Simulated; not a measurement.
```yaml
atoms:
  - { symbol: C, position_ang: [-1.7554, -1.1865, 0.5471] }
  - { symbol: Br, position_ang: [-3.2738, -0.2481, -0.1889] }
  - { symbol: F, position_ang: [-1.2335, -0.4917, 1.5378] }
  - { symbol: F, position_ang: [-2.1313, -2.3646, 1.0021] }
  - { symbol: F, position_ang: [-0.8386, -1.3598, -0.3835] }
```

Geometry: PBE0-D3(BJ)/def2-SVP.

Computed with isolated molecule in a Gaussian basis; Kohn-Sham density functional theory, functional PBE0.

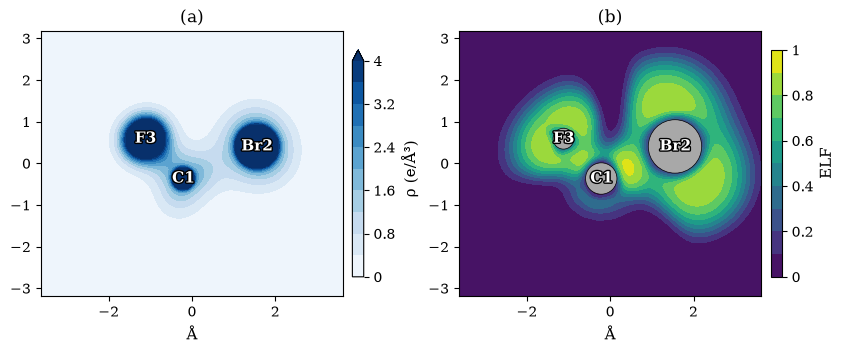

CBrF$_{3}$ (SMILES FC(F)(F)Br). (a) electron density; (b) electron localisation function on the plane of atoms Br2, C1 and F3. Grey discs cover the atomic cores in the ELF map.

What do the fields say about this system?

Answer. Atoms in the plane: C, Br and F.
C–F (1.32 Å): the density is about 2.5 e/Å³ at the midpoint; the ELF peaks at about 0.85 between the atoms; a polar covalent bond.
C–Br (1.93 Å): the density is about 1.1 e/Å³ at the midpoint; the ELF peaks at about 0.95 between the atoms: localised, covalent bonding.
The ELF also peaks beside Br2 and F3, away from the bonds: lone-pair regions.

Run time: the run behind this (5 atoms in its input) needed 33 s of wall time on one thread of AMD EPYC (Zen 3). The command was `dft run input.yaml --threads 1 --pin off --max-ram 2610MiB --events-out events.jsonl --progress --plain --runs-dir runs`. The host was shared, so the time is rough. The program was a development build.
